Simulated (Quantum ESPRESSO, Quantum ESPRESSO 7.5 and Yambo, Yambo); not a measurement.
# Excitons of Te2Mo (2H monolayer): kernels and approximations

Aim: follow the lowest exciton of Te2Mo (2H monolayer) as the mesh is refined.

Method: PBE and many-body steps on it, plane waves, in Quantum ESPRESSO 7.5 and Yambo 5.3.0.

**1. The structure**

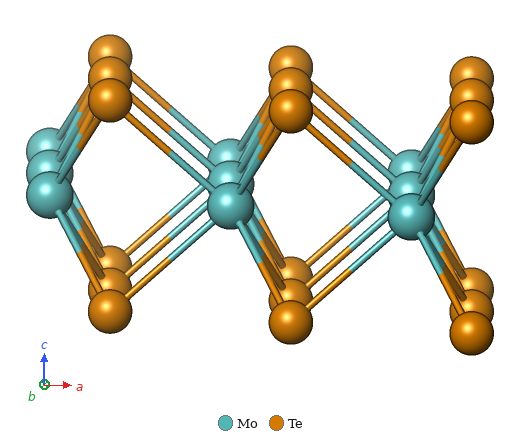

The starting structure, seen nearly edge on (molybdenum teal, tellurium orange). 3×3×1 cells are drawn.

The cell holds 3 atoms: 1 Mo and 2 Te. Its edges and angles: a = 3.560 Å, b = 3.560 Å, c = 17.000 Å, α = 90.0°, β = 90.0°, γ = 120.0°. Vacuum lies along c.

Structure file:

```cif
data_structure
_symmetry_space_group_name_H-M 'P 1'
_symmetry_Int_Tables_number 1
_cell_length_a 3.5604
_cell_length_b 3.5604
_cell_length_c 17.0000
_cell_angle_alpha 90.000
_cell_angle_beta 90.000
_cell_angle_gamma 120.000
_cell_volume 186.63
loop_
_atom_site_label
_atom_site_type_symbol
_atom_site_fract_x
_atom_site_fract_y
_atom_site_fract_z
_atom_site_occupancy
Mo1 Mo 0.33333 0.66667 0.50000 1
Te2 Te 0.66667 0.33333 0.60649 1
Te3 Te 0.66667 0.33333 0.39351 1
```

The structure was relaxed with PBE. The runs that relaxed it are not among those shown. Spin-orbit coupling is left out unless a step names it.

**2. Empty states on the mesh, 6×6×1 mesh, 118 bands**

This step: Quantum ESPRESSO 7.5; DFT, PBE, plane waves, norm-conserving pseudopotentials.

The sums over transitions need many empty states on a uniform mesh; this step solves for them.

The input, pw.in:

```
&control
  calculation = 'nscf'
  prefix = 'x'
  outdir = 'o'
  pseudo_dir = 'pseudo'
/
&system
  ibrav = 0
  nat = 3
  ntyp = 2
  ecutwfc = 88.0
  nbnd = 118
  force_symmorphic = .true.
/
&electrons
  conv_thr = 1e-9
  electron_maxstep = 80
  diago_full_acc = .true.
  diago_thr_init = 5e-6
/
ATOMIC_SPECIES
  Mo 95.95 Mo.upf
  Te 127.6 Te.upf
CELL_PARAMETERS angstrom
  3.5604221049 0.0000000003 0.0000000000
  -1.7802110527 3.0834159909 0.0000000000
  0.0000000000 0.0000000000 17.0000000000
ATOMIC_POSITIONS crystal
  Mo 0.3333333333 0.6666666667 0.5000000000
  Te 0.6666666667 0.3333333333 0.6064934401
  Te 0.6666666667 0.3333333333 0.3935065599
K_POINTS automatic
  6 6 1 0 0 0
```

Launch:

```
$ OMP_NUM_THREADS=1 mpirun -n 4 pw.x -nk 4 -in pw.in > pw.out
```

What it wrote:

```text
Program PWSCF v.7.5 starts

     This program is part of the open-source Quantum ESPRESSO suite
     for quantum simulation of materials; please cite
         "P. Giannozzi et al., J. Phys.:Condens. Matter 21 395502 (2009);
         "P. Giannozzi et al., J. Phys.:Condens. Matter 29 465901 (2017);
         "P. Giannozzi et al., J. Chem. Phys. 152 154105 (2020);
     in publications or presentations arising from this work. More details at

     Atomic positions and unit cell read from directory:
     o/x.save/

     Message from routine setup:
[...]
22.8117  22.8600  23.1516  23.3295  23.8069  24.4391  24.6463  24.9279
     [... 3 further rows ...]
    32.2298  32.4624  32.5938  32.6268  33.1467  33.1852  33.5499  33.8945
    34.0472  34.2083  34.5788  34.7633  35.1534  35.3191

          k = 0.0000-0.5774 0.0000 ( 17560 PWs)   bands (ev):

     [... further k-points ...]

     highest occupied, lowest unoccupied level (ev):     2.6091    3.6787

     XML data file, pseudopotentials, collected wavefunctions

=------------------------------------------------------------------------------=
   JOB DONE.
=------------------------------------------------------------------------------=
```

Wall time 59 s (4 MPI ranks of Arm Neoverse V1, shared host); peak memory 1.1 GiB.

Numbers from this step:

```
gap                                                           : 1.070 eV
k of the valence top                                          : 0.3333, 0.3333, 0
k of the conduction bottom                                    : 0.3333, 0.3333, 0
least direct gap                                              : 1.070 eV
k points computed                                             : 7
lowest point of the top converged band, above the valence top : 32.00 eV
```

On this mesh the gap is 1.070 eV.

The density comes from a self-consistent run that is not shown.

**3. Conversion and set-up**

This step: Yambo 5.3.0; conversion and set-up on PBE, plane waves, norm-conserving pseudopotentials.

The states are converted to the many-body program's format and the q mesh is built.

Launch:

```
$ (cd o/x.save; p2y > p2y.log; mv SAVE ../..); yambo > setup.log
```

What it wrote:

```text
 Yambo, version 5.3.0

 [02] CORE Variables Setup
 =========================

  [02.01] Unit cells
  ==================

  Cell kind             :  HCP
  Atoms in the cell     :  Mo  Te
  number of Mo atoms    :  1
  number of Te atoms    :  2

  List of atomic masses
  Mass of Mo    :  95.95000
  Mass of Te    :  127.6000

  List of atomic coordinates    : [cc]
  Mo1       : -0.65136E-09   3.8845       16.063      order 1
  Te1       :   3.36411   1.94227  19.48381  order 2
  Te2       :   3.36411   1.94227  12.64153  order 3

[...]
BZ  Q-points                                      :   36

 K/Q-points units:
 rlu = crystal or reduced units; cc = cartesian coordinates; iku = interal k-units

 Q [1]          [rlu]:  0.000000  0.000000  0.000000
 Q [2]          [rlu]:  0.27625E-18  0.16667       0.0000
 Q [3]          [rlu]:  0.55249E-18  0.33333       0.0000
 Q [4]          [rlu]: -0.82874E-18 -0.50000       0.0000
 Q [5]          [rlu]:  0.166667  0.166667  0.000000
 Q [6]          [rlu]:  0.166667  0.333333  0.000000
 Q [7]          [rlu]:  0.333333  0.333333  0.000000

  [03.01] X indexes
  =================

   [03.01.01] Sigma indexes
   ========================

 [06] Game Over & Game summary
```

**4. Screening and self-energy, 6×6×1 mesh, 118 bands, screening to 108.8 eV**

Now the one-shot GW correction: screening in the RPA, then the self-energy of the levels asked for.

This step: G0W0 on PBE, plane waves, norm-conserving pseudopotentials.

The input, gw1.in:

```
HF_and_locXC
gw0
dyson
ppa
em1d
rim_cut
rim_w
RandQpts= 3000000
RandGvec= 100 RL
CUTGeo= "slab z"
RandGvecW= 9 RL
EXXRLvcs= 88 Ry
VXCRLvcs= 352 Ry
Chimod= "HARTREE"
% BndsRnXp
 1 | 118 |
%
NGsBlkXp= 8 Ry
% LongDrXp
 1 | 1 | 0 |
%
% GbndRnge
 1 | 118 |
%
DysSolver= "n"
ExtendOut
PPAPntXp= 27.21138 eV
% QPkrange
 1 | 7 | 26 | 35 |
%
```

Launch:

```
$ OMP_NUM_THREADS=1 mpirun -n 4 yambo -F gw1.in -J gw1 -C gw1 > gw1.log
```

What it wrote:

```text
 Yambo, version 5.3.0

 [02] CORE Variables Setup
 =========================

  [... cell, symmetries and grids as in the set-up ...]

  [02.05] Energies & Occupations
  ==============================

  [X] === General ===
  [X] Electronic Temperature                        :  0.000000  0.000000 [eV K]
  [X] Bosonic    Temperature                        :  0.000000  0.000000 [eV K]
  [X] Finite Temperature mode                       : no
  [X] El. density                                   :  0.33221E+24 [cm-3]
[...]
Sx RL components                                 :  17489

  QP @ state[ 1 ] K range                          :   1   7
  QP @ state[ 1 ] b range                          :   26   35
  GF energies kind                                 : Perdew, Burke & Ernzerhof(X)+Perdew, Burke & Ernzerhof(C)
  GF WF`s kind                                     : Perdew, Burke & Ernzerhof(X)+Perdew, Burke & Ernzerhof(C)
  Xs energies kind                                 : Perdew, Burke & Ernzerhof(X)+Perdew, Burke & Ernzerhof(C)
  Xs WF`s kind                                     : Perdew, Burke & Ernzerhof(X)+Perdew, Burke & Ernzerhof(C)

 [14] Game Over & Game summary
```

Numbers from this step:

```
G0W0 gap on the mesh                         : 1.745 eV
starting gap on the mesh                     : 1.070 eV
k of the valence top                         : 0.3333, 0.3333, 0
k of the conduction bottom                   : 0.3333, 0.3333, 0
least direct G0W0 gap on the computed points : 1.745 eV
```

The gap on the mesh goes from 1.07 eV to 1.74 eV, a correction of +0.68 eV.

The gap opens by 0.675 eV; the next steps shift the empty bands rigidly by 0.675 eV.

**5. Excitons**

Optical absorption needs the electron-hole interaction, solved here in a basis of vertical transitions on the mesh.

This step: Bethe-Salpeter equation on PBE with a scissors shift, plane waves, norm-conserving pseudopotentials.

The input, bse2.in:

```
optics
bss
bse
em1s
dipoles
rim_cut
rim_w
RandQpts= 3000000
RandGvec= 100 RL
CUTGeo= "slab z"
RandGvecW= 9 RL
Chimod= "HARTREE"
BSKmod= "SEX"
BSEmod= "resonant"
BSSmod= "d"
BSENGexx= 30 Ry
BSENGBlk= 6 Ry
% BSEQptR
 1 | 1 |
%
% BSEBands
 26 | 37 |
%
% BEnRange
 0 | 7 | eV
%
% BDmRange
 0.1 | 0.1 | eV
%
BEnSteps= 141
% BLongDir
 1 | 0 | 0 |
%
% BndsRnXs
 1 | 71 |
%
NGsBlkXs= 6 Ry
% LongDrXs
 1 | 1 | 0 |
%
% KfnQP_E
 0.675 | 1.0 | 1.0 |
%
WRbsWF
```

Launch:

```
$ OMP_NUM_THREADS=1 mpirun -n 4 yambo -F bse2.in -J bse2 -C bse2 > bse2.log
```

What it wrote:

```text
 Yambo, version 5.3.0

 [02] CORE Variables Setup
 =========================

  [... cell, symmetries and grids as in the set-up ...]

  [02.05] Energies & Occupations
  ==============================

  [X] === General ===
  [X] Electronic Temperature                        :  0.000000  0.000000 [eV K]
  [X] Bosonic    Temperature                        :  0.000000  0.000000 [eV K]
  [X] Finite Temperature mode                       : no
  [X] El. density                                   :  0.33221E+24 [cm-3]
  [X] Fermi Level                                   :  2.609119 [eV]

  [X] === Gaps and Widths ===
  [X] Conduction Band Min                           :  1.069542 [eV]
  [X] Valence Band Max                              :  0.000000 [eV]
  [X] Filled Bands                                  :  31
  [X] Empty Bands                                   :   32  118
  [X] Direct Gap                                    :  1.069542 [eV]
  [X] Direct Gap localized at k                     :   7
  [X] Indirect Gap                                  :  1.069542 [eV]
  [X] Indirect Gap between kpts                     :   7   7
  [X] Last valence band width                       :  0.685569 [eV]
  [X] 1st conduction band width                     :  1.949223 [eV]

 [03] Transferred momenta grid and indexing
 ==========================================

 [BZ sampling] Q-grid is User defined and/or read from the database

 IBZ Q-points                                      :   7
 BZ  Q-points                                      :   36

 K/Q-points units:
 rlu = crystal or reduced units; cc = cartesian coordinates; iku = interal k-units

 Q [1]          [rlu]:  0.000000  0.000000  0.000000
 Q [2]          [rlu]:  0.27625E-18  0.16667       0.0000
 Q [3]          [rlu]:  0.55249E-18  0.33333       0.0000
 Q [4]          [rlu]: -0.82874E-18 -0.50000       0.0000
 Q [5]          [rlu]:  0.166667  0.166667  0.000000
 Q [6]          [rlu]:  0.166667  0.333333  0.000000
 Q [7]          [rlu]:  0.333333  0.333333  0.000000

  [03.01] X + BSE indexes
  =======================

   [03.01.01] Sigma indexes
   ========================

 [04] Coloumb potential Random Integration (RIM)
 ===============================================

 Performing RIM of v_slab

  [04.01] RIM initialization
  ==========================

  * Diagonal components only detected *

  8 x (sBL volume)        :  0.043767 [a.u.]
  sBZ random points       :  3000000
  Points outside the sBZ  :  24001124
  RL volume               :  0.196952 [a.u.]
  Integrated volume       :  0.196943 [a.u.]

  [04.02] RIM integrals
  =====================

  Gamma point sphere radius             :  0.042199 [a.u.]
  Points outside the sphere             :  2398760
  [Int_sBZ(q=0) 1/q^2]*(Vol_sBZ)^(-1/3) =:  7.597352
                                 should be <:  7.795600

  Summary of Coulomb integrals for non-metallic bands |Q|[au] RIM/Bare

  Q [1] 0.100000E-4 0.974569 * Q [2] 0.179721 1.054565
  Q [5] 0.311285 1.038721 * Q [3] 0.359441 1.031570
  Q [6] 0.475496 1.019762 * Q [4] 0.539162 1.015358
  Q [7] 0.622570 1.011774
  Non-periodic chartesian directions : none
  Optical renormalization            :  32.12534 [au]
  Polarizability dimension           : length

 [05] Coloumb potential CutOffslab
 =================================

 Cut directionsZ
 Slab Cutoff:Z
 Symmetry test passed : yes

 [06] External/Internal QP corrections
 =====================================

 [QP_apply] Action to be applied: USER defined scissor

  [06.01]  QP corrections report
  ==============================

  [K+QP] === General ===
  [K+QP] Electronic Temperature                     :  0.000000  0.000000 [eV K]
  [K+QP] Bosonic    Temperature                     :  0.000000  0.000000 [eV K]
  [K+QP] Finite Temperature mode                    : no
  [K+QP] El. density                                :  0.33221E+24 [cm-3]
  [K+QP] Fermi Level                                :  0.000000 [eV]

  [K+QP] === Gaps and Widths ===
[...]
[WARNING] [r,Vnl^pseudo] included in position and velocity dipoles.

  [WARNING] In case H contains other non local terms, these are neglected

 [08] Static Dielectric Matrix
 =============================

 [WR./bse2//ndb.em1s]------------------------------------------------------------
  Brillouin Zone Q/K grids (IBZ/BZ)                :    7   36    7   36
  RL vectors                                       :  21041 [WF]
  Coulomb cutoff potential                         : slab z
  Electronic Temperature                           :  0.000000 [K]
  Bosonic    Temperature                           :  0.000000 [K]
  Static diel. fun.  energies                      : Perdew, Burke & Ernzerhof(X)+Perdew, Burke & Ernzerhof(C)
  wavefunctions                                    : Perdew, Burke & Ernzerhof(X)+Perdew, Burke & Ernzerhof(C)
  Global Gauge                                     : length
  X matrix size                                    :   343
  X band range                                     :    1   71
  X e/h energy range                               : -1.000000 -1.000000 [eV]
  X Time ordering                                  : T
  X Hxc Kernel                                     : HARTREE
  X Drude frequency                                :  0.000000  0.000000
  X poles                                          :  100.0000 [o/o]
  RL vectors in the sum                            :  21041
  [r,Vnl] included                                 : yes
  Field direction                                  :  0.707107E-5  0.707107E-5   0.00000
  BZ energy Double Grid                            : no
  BZ energy DbGd points                            : 0
  BZ Q point size factor                           : -1.000000
  X Optical Averaged directions                    : none

 [09] Bethe Salpeter Equation driver
 ===================================

 [WARNING] Coulomb cutoff at q=0. Default/Suggested Lkind= bar

  [09.01] Bethe Salpeter Equation @q1
  ===================================

   [09.01.01] Transition pre-analysis @q1
   ======================================

   [09.01.02] Transition Groups build-up @q1
   =========================================

   [BSK] Transition groups (total):  14
   [BSK] Size (resonant):  1296
   [BSK]         (total):  1296
   [BSK] N. of matrices :  1

   [09.01.03] Loading Dipoles @q1
   ==============================

   [09.01.04] Independent Particles properties @q1
   ===============================================

   Optical renormalization       :  32.12534 [a.u.]
   Polarizability dimension      : length

   ==========================================================

   [BSE] Exchange components :   3483
   [BSE] Correlation components :   343   875

    [09.01.05.01] RIM-W interpolation
    =================================

    [WARNING] RIM-W works only for 2D semiconductors with slab cutoff
    Found compatible q grid: 2D
    q_min[ 1 ]:  0.16667      0.15094E-11   0.0000     [rlu]
     0.166667  0.083333  0.000000 [iku]
    q_min[ 2 ]:  0.27625E-18  0.16667       0.0000     [rlu]
    -0.16216E-10  0.16667       0.0000     [iku]
    G-vectors :   9
    G-vectors loaded:   63
    Number of interpolated frequencies:  1

    Evaluating coefficients q = 0

    [09.01.05.02] RIM-W integrals
    =============================

    8 x (sBL volume)        :  0.043767 [a.u.]
    sBZ random points       :  3000000
    Points outside the sBZ  :  24001124
    RL volume               :  0.196952 [a.u.]
    Integrated volume       :  0.196943 [a.u.]

    [09.01.05.03] RIM integrals
    ===========================

    Comparison between head Wc = W - v averages: < Wc > [au] RIM-W/RIM

     < -Wc [Q = 1] > 0.426973E-1 0.837419E-4 * < -Wc [Q = 2] > 0.005463 0.005280
     < -Wc [Q = 3] > 0.973837E-3 0.955368E-3 * < -Wc [Q = 4] > 0.329936E-3 0.326653E-3
     < -Wc [Q = 5] > 0.001414 0.001381 * < -Wc [Q = 6] > 0.466401E-3 0.461360E-3
     < -Wc [Q = 7] > 0.221843E-3 0.220450E-3

    Comparison between head Wc = W - v averages: < Wc > [au] RIM-W/RIM

     < -Wc [G = 1,G`=0] > 0.426973E-1 0.837419E-4 * < -Wc [G = 2,G`=0] >-0.002483 0.000000
     < -Wc [G = 3,G`=0] >-0.002483 0.000000 * < -Wc [G = 4,G`=0] >-0.365855E-4  0.00000
     < -Wc [G = 5,G`=0] >-0.365855E-4  0.00000 * < -Wc [G = 6,G`=0] > 0.180938E-3  0.00000
     < -Wc [G = 7,G`=0] > 0.180938E-3  0.00000 * < -Wc [G = 8,G`=0] >-0.197120E-4  0.00000
     < -Wc [G = 9,G`=0] >-0.197120E-4  0.00000

    [09.01.05.04] Screened interaction header I/O
    =============================================

    [09.01.05.05] Main kernel loop
    ==============================

    [09.01.05.06] Wave-Function Phases
    ==================================

    [BSE] WF phases found       :  74.80159 [o/o]

   [09.01.06] BSE solver(s) @q1
   ============================

   [09.01.07] Diago Solver @q1
   ===========================

 [12] Game Over & Game summary
```

This step gave:

* transitions in the window: 1296
* direct gap of the transition levels: 1.745 eV
* lowest state: 1.190 eV
* first strong exciton (over a fiftieth of the strongest listed): 1.190 eV
* binding of the lowest state below the direct gap: 0.5540 eV

The lowest state lies at 1.190 eV, 0.554 eV under the direct gap.

Lines within 3 meV are set at the lowest of them, and the highest group, which the list may cut short, is left out; lines within 3 meV are set at the lowest of them, and the highest group, which the list may cut short, is left out. Exciton lines, with heights relative to the strongest:

| position (eV) | lines merged | strength, relative |
| --- | --- | --- |
| 1.190 | 2 | 100 |
| 1.772 | 1 | 0.2 |
| 1.781 | 2 | 86 |
| 1.805 | 2 | 26 |
| 1.817 | 3 | 5.0 |
| 1.830 | 1 | 0.0 |
| 1.839 | 2 | 4.8 |
| 1.851 | 3 | 22 |
| 1.870 | 1 | 0.2 |
| 1.958 | 2 | 0.0 |
| 1.965 | 2 | 1.6 |

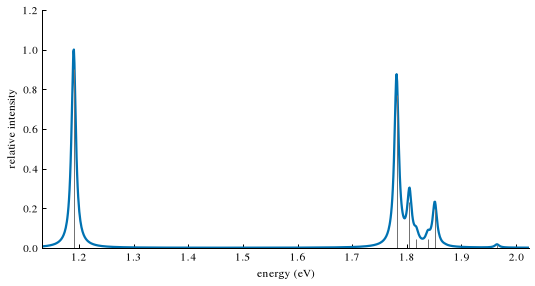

The exciton spectrum, broadened with Lorentzians of width 0.0097 eV; bars mark the lines.

The Im polarisability of the sheet has structure finer than the step of the table below, so its rows give means over 0.5 eV, whole bins alone (the curve runs from 0 to 7 eV). Peaks (eV: height): BSE 1.20: 17.6, 1.80: 27.9, 2.80: 42.4, 3.85: 23.4; no electron-hole interaction 1.75: 18.1, 2.40: 31.4, 3.45: 35.1, 4.50: 29.1, 5.65: 18.6.

Sheet polarisability (bohr); field along x; broadening 0.1 eV; transition window only. Limits: finite bands, cutoff and mesh; no spin-orbit coupling; exciton not shown settled in the k mesh. Im polarisability of the sheet against photon energy; means over each step:

| photon energy (eV) | BSE | no electron-hole interaction |
| --- | --- | --- |
| 0.5 | 0.896 | 0.391 |
| 1.0 | 7.12 | 0.775 |
| 1.5 | 9.20 | 5.64 |
| 2.0 | 23.3 | 8.07 |
| 2.5 | 25.4 | 21.9 |
| 3.0 | 27.6 | 17.9 |
| 3.5 | 16.1 | 26.7 |
| 4.0 | 16.0 | 16.6 |
| 4.5 | 12.0 | 19.0 |
| 5.0 | 11.7 | 14.5 |
| 5.5 | 3.82 | 14.3 |
| 6.0 | 2.61 | 5.93 |
| 6.5 | 3.18 | 2.31 |

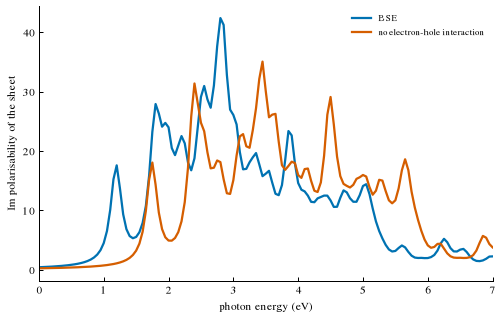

Im polarisability of the sheet against photon energy.

(Part 1 of 4 ends here.)

[Paths, hosts, dates, memory and timing lines, banners, echoed tables and standing remarks are left out of the program output.]

[Logs are printed without paths, hosts, clocks, repeated set-up lines and the standing remarks that a program may print on its own settings, such as how far it seeks lower states.]

[Runs of the session that timed out or met a known fault of the program may be left out.]

[Hosts, paths, dates, database ids (printed as entryN), source tags and the programs' standing remarks are cut or masked in the printed files.]
